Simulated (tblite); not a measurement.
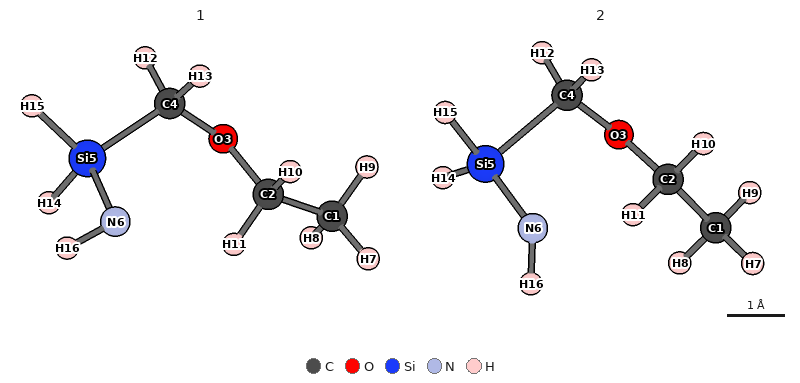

Two geometries of C3H10NOSi (multiplicity 2), drawn at one scale. One is the start of a relaxation, the other its converged end. The picture is a ball-and-stick view, seen at a tilt.

These are results of GFN2-xTB geometry optimisation, gas phase in tblite 0.8.0, not measurements. 

Which of the two is the end point?

Structure 2 is the relaxed one. The energy falls by 0.858 eV in 114 geometry steps. The largest move after the best rigid fit is that of H16, 1.65 Å. By element the largest moves are H 1.65 Å, N 0.61 Å, C 0.40 Å, O 0.16 Å, Si 0.13 Å. Some distances before and after: Si5–N6 1.774 → 1.656 Å, C4–Si5 1.883 → 1.988 Å, O3–C4 1.440 → 1.376 Å, C2–O3 1.444 → 1.402 Å. Bond angles that change, for instance: Si5–N6–H16 105.7° → 123.7°, N6–Si5–H14 107.8° → 125.6°, O3–C4–Si5 120.5° → 110.0°. Among other motions, groups turn about Si5–N6 by about 60°.

Timing: the GFN2-xTB geometry optimisation behind this (16 atoms in its input) took 0.56 s on one thread of Arm Neoverse V2, with a peak memory of 0.18 GiB. The host was shared with other jobs, which can slow a run.
